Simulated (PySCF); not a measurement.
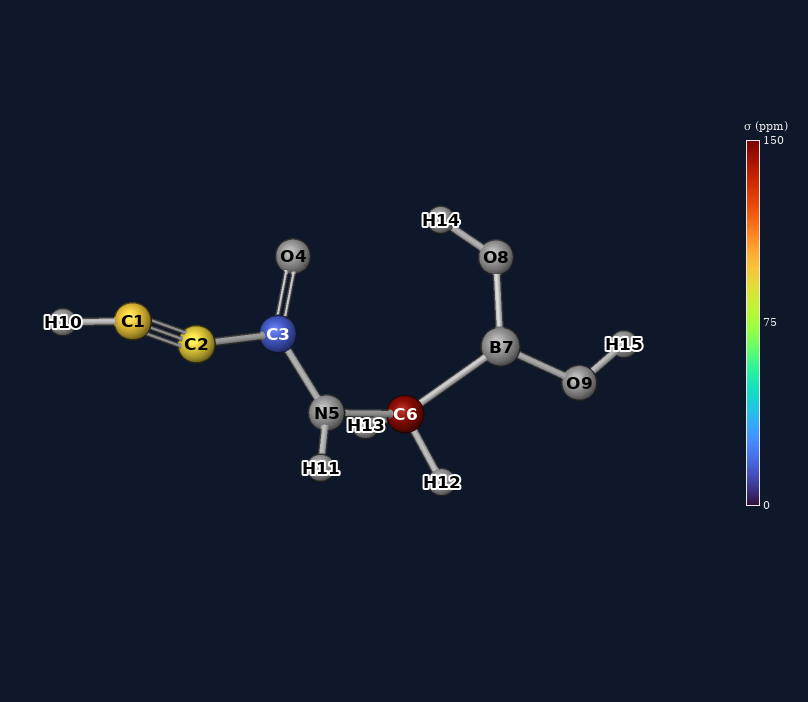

Atoms are coloured by their isotropic NMR shieldings (C only, the others grey). Geometry: a frame of a GFN2-xTB molecular-dynamics simulation, not a minimum. Properties computed with GIAO PBE0/pcSseg-1 NMR shielding, non-relativistic, gas phase (PySCF 2.14.0).

Give the isotropic NMR shieldings of the C atoms atom by atom.

```json
{"atom": "C1", "σ (ppm)": "96.0"}
{"atom": "C2", "σ (ppm)": "92.7"}
{"atom": "C3", "σ (ppm)": "15.5"}
{"atom": "C6", "σ (ppm)": "146.4"}
```

Timing: the PBE0/pcSseg-1 NMR shielding run behind this (15 atoms in its input) needed 87 s on one thread (processor not recorded).
